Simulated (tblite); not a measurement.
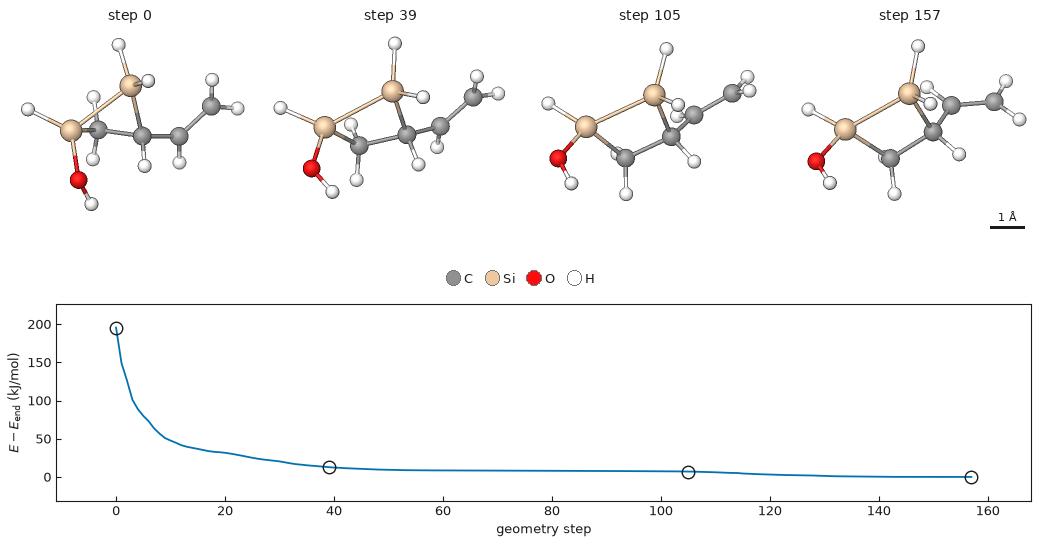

Frames of a relaxation of C$_{4}$H$_{10}$OSi$_{2}$, marked on the history of the run. A ball-and-stick model, seen at a tilt.

Method: GFN2-xTB geometry optimisation, gas phase in tblite. 

Describe the path.

After 157 geometry steps the energy has fallen by 195.4 kJ/mol. The atom that moves furthest after the best rigid fit is an H atom (2.46 Å). By element the largest moves are H 2.46 Å, O 1.39 Å, C 0.97 Å, Si 0.48 Å. Among the contacts that change: C–Si 2.342 → 2.715 Å, C–Si 1.812 → 1.954 Å, Si–Si 2.237 → 2.320 Å, O–Si 1.703 → 1.634 Å. Bond angles that change, for instance: O–Si–H 118.0° → 98.5°, C–C–Si 87.0° → 101.8°, Si–Si–H 108.2° → 122.9°. Among other motions, torsion angles change about C–C by about 100°, C–C by about 65°, O–Si by about 45°. The run took 4 s on 1 thread of Intel(R) Xeon(R) Processor @ 2.50GHz, on a shared host. From step 0 to 39: an H atom moves most (1.04 Å), energy −182.5 kJ/mol. From step 39 to 105: an H atom moves most (1.15 Å), energy −5.96 kJ/mol. From step 105 to 157: an H atom moves most (1.12 Å), energy −7.00 kJ/mol.

| step | E − E(0), kJ/mol |
| --- | --- |
| 0 | 0.00 |
| 1 | -46.36 |
| 2 | -69.07 |
| 3 | -94.23 |
| 4 | -106.64 |
| 5 | -115.46 |
| 6 | -122.63 |
| 7 | -132.00 |
| 8 | -138.77 |
| 9 | -144.59 |
| 10 | -147.78 |
| 18 | -162.52 |
| 25 | -170.33 |
| 33 | -178.70 |
| 41 | -183.45 |
| 49 | -185.92 |
| 56 | -186.78 |
| 64 | -187.00 |
| 72 | -187.17 |
| 80 | -187.40 |
| 87 | -187.61 |
| 95 | -187.80 |
| 103 | -188.17 |
| 111 | -189.60 |
| 118 | -191.84 |
| 126 | -193.30 |
| 134 | -194.67 |
| 142 | -195.30 |
| 149 | -195.39 |
| 157 | -195.42 |
